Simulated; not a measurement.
# Single-point calculation of C$_{6}$H$_{14}$F$_{2}$Si

The run: single-point calculation of C$_{6}$H$_{14}$F$_{2}$Si. Method and program: RKS r2SCAN-d4/6-31G.

The geometry comes from this level: PBE0-D4/def2-TZVP.

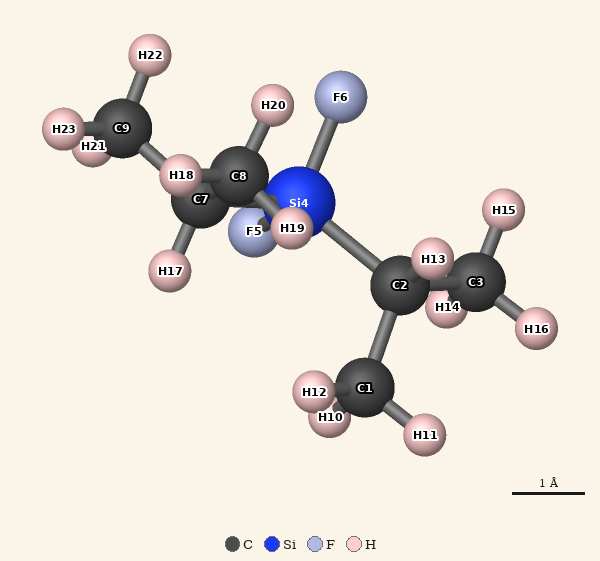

The input geometry (ball-and-stick view, seen at a tilt; atoms are numbered from 1 in the order of the input). Bond lengths as drawn: C–C 1.53 Å, C–H 1.09 to 1.10 Å, C–Si 1.86 Å and F–Si 1.60 Å.

**Outcome**

- outcome: refused by the program
- hardware: 4 CPU threads, shared host

**What went wrong**

The input was spoiled on purpose: key. The program refused the input: “invalid value for `basis.gaussian`: such a run doesn't read scf.max_iter; remove what it names”

**Input**
```yaml
crystal:
  periodic: [false, false, false]
  atoms:
    - {symbol: C, position_ang: [-0.793769, -1.362835, 1.666060]}
    - {symbol: C, position_ang: [-1.060043, 0.063417, 1.183552]}
    - {symbol: C, position_ang: [-1.419812, 0.989632, 2.345712]}
    - {symbol: Si, position_ang: [0.377909, 0.730517, 0.206317]}
    - {symbol: F, position_ang: [1.620393, 0.925554, 1.194986]}
    - {symbol: F, position_ang: [0.003892, 2.197140, -0.311740]}
    - {symbol: C, position_ang: [0.934054, -0.289867, -1.248764]}
    - {symbol: C, position_ang: [-0.220989, -0.565468, -2.211985]}
    - {symbol: C, position_ang: [2.117031, 0.362209, -1.965206]}
    - {symbol: H, position_ang: [0.067026, -1.397336, 2.340001]}
    - {symbol: H, position_ang: [-1.655360, -1.750501, 2.217861]}
    - {symbol: H, position_ang: [-0.596108, -2.051071, 0.839926]}
    - {symbol: H, position_ang: [-1.909472, 0.040460, 0.487202]}
    - {symbol: H, position_ang: [-0.597236, 1.057990, 3.062712]}
    - {symbol: H, position_ang: [-1.648908, 2.001782, 2.005287]}
    - {symbol: H, position_ang: [-2.294293, 0.610324, 2.883179]}
    - {symbol: H, position_ang: [1.271874, -1.247768, -0.830121]}
    - {symbol: H, position_ang: [0.114397, -1.184978, -3.049148]}
    - {symbol: H, position_ang: [-1.050146, -1.088369, -1.727945]}
    - {symbol: H, position_ang: [-0.615025, 0.364319, -2.632216]}
    - {symbol: H, position_ang: [2.961064, 0.527875, -1.292161]}
    - {symbol: H, position_ang: [1.834716, 1.329663, -2.389140]}
    - {symbol: H, position_ang: [2.463504, -0.269589, -2.788768]}
basis:
  gaussian: {orbitals: 6-31G, final_grid: {core_spheres: 8, valence_spheres: 7, degree: 23}}
hamiltonian: {xc: {name: r2SCAN}, dispersion: d4}
scf: {max_iter: 3}
output: {forces: true}
```

Launched with:
```bash
dft run in.yaml --threads 4 --pin off --events-out ev --progress --plain --max-ram 66560MiB --backend cpu
```

**What the program printed**
```
Error: invalid value for `basis.gaussian`: such a run doesn't read scf.max_iter; remove what it names
```

Time and hardware: the run behind this (23 atoms in its input) lasted 0.05 s of wall time on 4 threads of AMD EPYC 7R13. The machine was shared, so the time is rough. The program was a development build.
